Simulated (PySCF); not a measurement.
Atomic calculation, with input and output: F²⁺

System: F²⁺, configuration 1s2 2s2 2p2 3s1, multiplicity 4.
Method: unrestricted LDA, aug-cc-pVTZ, non-relativistic, point nucleus (PySCF).

Log (extracts):
```
damping factor = 0
level_shift factor = 0
DIIS = <class 'pyscf.scf.diis.CDIIS'>
diis_start_cycle = 1
diis_space = 10
diis_damp = 0
SCF conv_tol = 1e-09
SCF conv_tol_grad = None
number electrons alpha = 5  beta = 2
XC functionals = LDA,VWN
    P. A. M. Dirac.,  Math. Proc. Cambridge Philos. Soc. 26, 376 (1930)
    F. Bloch.,  Z. Phys. 57, 545 (1929)
    S. H. Vosko, L. Wilk, and M. Nusair.,  Can. J. Phys. 58, 1200 (1980)
cycle= 1 E= -95.6888409461021  delta_E= -0.00747  |g|= 0.017  |ddm|= 0.197
cycle= 2 E= -95.6888613267034  delta_E= -2.04e-05  |g|= 0.00284  |ddm|= 0.019
cycle= 3 E= -95.6888626433536  delta_E= -1.32e-06  |g|= 0.000405  |ddm|= 0.00515
cycle= 4 E= -95.6888626785473  delta_E= -3.52e-08  |g|= 1.01e-05  |ddm|= 0.000792
cycle= 5 E= -95.6888626785846  delta_E= -3.73e-11  |g|= 2.66e-07  |ddm|= 2.13e-05
converged SCF energy = -95.6888626785846  <S^2> = 3.7504985  2S+1 = 4.0002492
```

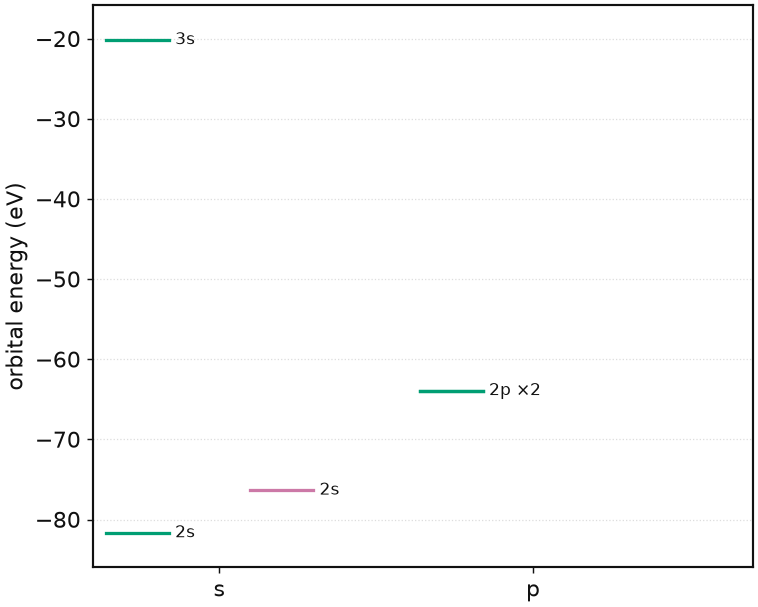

Fig. 1: Orbital energies of the mean field, from the top down to −81.6 eV, by angular momentum, α spin at the left of each column and β at the right; ×n counts the orbitals under one label. Empty levels that the record names by l alone aren't drawn. The highest filled orbital is 3s α at −20.1 eV, the lowest empty one p α at −63.9 eV.

The input:
```python
from pyscf import gto, scf, dft, mp, cc
import basis_set_exchange as bse
mol = gto.M(atom="F 0 0 0", charge=2, spin=3, symmetry="D2h",
            basis=gto.basis.parse(bse.get_basis("aug-cc-pVTZ", elements=["F"], fmt="nwchem")))
mf = dft.UKS(mol, xc="LDA,VWN")
mf.irrep_nelec = {'Ag': (3, 2), 'B1u': (1, 0), 'B2u': (1, 0)}
mf.kernel()
```

The script is an equivalent of what the driver set up; the driver started from orbitals of its own, so the log can be shorter than this script's would be, and it computed the properties (radii, ⟨L²⟩, response) afterwards. It held the occupations shell by shell, which the script's counts by irreducible representation don't always enforce.

Results in brief:

```
      quantity                      value
       outcome                  converged
  total energy         −95.688863 hartree
kinetic energy          95.390768 hartree
          ⟨S²⟩                      3.750
          ⟨L²⟩                       2.00
SCF iterations                          5
      hardware  1 CPU thread, shared host
```

Remarks:

The driver held the occupations shell by shell, and empty p levels lie below the filled 3s. This is not the ground configuration of the species.
